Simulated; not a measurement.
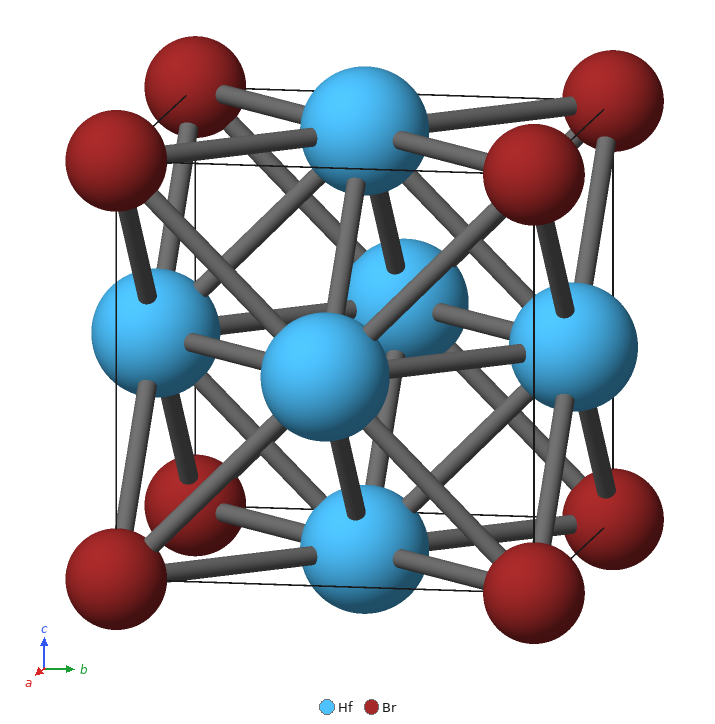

The structure above is drawn in ball-and-stick style and viewed slightly off an axis. The lines enclose the conventional unit cell; boundary atoms appear with their images. Cell: a = 4.45 Å, b = 4.45 Å, c = 4.45 Å, α = 90.00°, β = 90.00°, γ = 90.00°.

It goes back to a structure type filled with these elements by a generator (whether the compound takes this form wasn't checked). Earlier steps of the study may have refined or changed the cell and positions. The program was used for an electronic-structure calculation on it.

State composition, symmetry and coordination.

Its composition is Hf$_{3}$Br. The lattice is primitive cubic and the space group Pm-3m (No. 221). It belongs to the family called Cu₃Au (L1₂) type. In the cell are 3 Hf, 1 Br, which makes 1 formula unit. The Hf atoms are each bonded to eight Hf and four Br in a cuboctahedral arrangement (about 3.1 Å to Hf, 3.1 Å to Br). Each Br atom is coordinated by twelve Hf in a cuboctahedral arrangement at about 3.1 Å. The bonds build a three-dimensional framework.

All computed values are from DFT PBE, scalar-relativistic, plane waves, PAW. Settings: a cutoff energy of 420 eV, k-point mesh 10×10×10, Gaussian smearing of 0.1 eV, no spin polarisation.

What is the band gap, if any?

A metal: bands cross the Fermi level.

Predict the Bader charges.

Hf +0.33 e; Br -0.98 e.

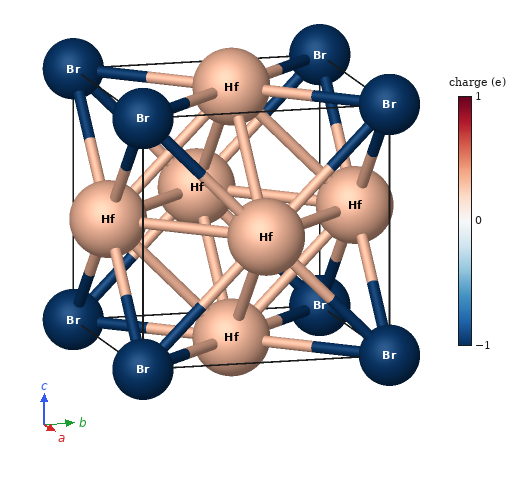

The atoms coloured by those charges. The run's cell of 4 atoms is drawn.

Are forces and stress small enough to call this relaxed?

Yes. All forces vanish to within 0.01 eV/Å. The pressure is 0.0 GPa, close to zero.

Timing: the PBE single point behind this (4 atoms in its input) took 47 s of wall time on one thread of Intel Xeon Platinum 8488C (Sapphire Rapids), with a peak memory of 0.56 GiB. Command: `dft run input.yaml --threads 1 --pin off --max-ram 2560MiB --backend cpu --events-out ev --progress --plain --runs-dir out`. The host was shared with other jobs. The program was a development build.
